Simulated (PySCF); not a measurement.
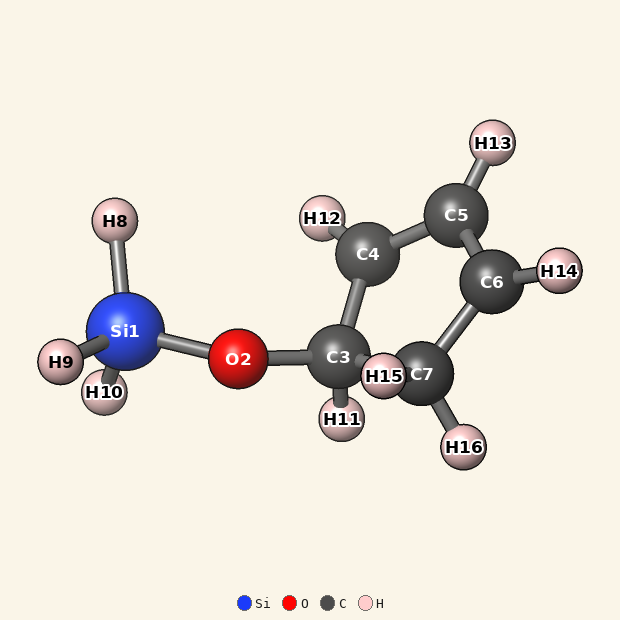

Charge 0, doublet. The geometry was computed by an optimisation with GFN2-xTB. No frequency run is at hand to confirm it as a minimum. Computed with UKS B3LYP, pcH-1 on C H O Si, non-relativistic (PySCF 2.14.0). Fermi-contact and spin-dipolar terms alone, no spin-orbit part.

> Which nucleus has the largest dipolar (anisotropic) hyperfine coupling?

13C at C6: principal values −51.9, −50.2, 102.1 MHz.

List the isotropic and dipolar parts for the nuclei with the largest dipolar parts, one of each equivalent set.

```csv
atom,isotope,a_iso (MHz),dipolar part (MHz)
C6,13C,55.6,"−51.9, −50.2, 102.1"
C4,13C,55.1,"−51.0, −49.2, 100.1"
C5,13C,−45.3,"−27.3, 12.1, 15.1"
H14,1H,−42.3,"−25.3, −0.3, 25.6"
H12,1H,−41.5,"−25.0, −0.2, 25.2"
O2,17O,−26.6,"−7.2, 3.5, 3.7"
H16,1H,55.2,"−4.0, −1.8, 5.9"
H15,1H,60.7,"−3.7, −2.0, 5.7"
```

The geometry is semi-empirical. Around Si such bond lengths and angles can be off by a tenth of an ångström or more and by several degrees, and values that hang on the shape move with them.

The PySCF run behind this (16 atoms in its input) needed 2 min (wall time) on one thread of Arm Neoverse N1, with a peak memory of 0.97 GiB. The host was shared with other jobs, which can slow a run.
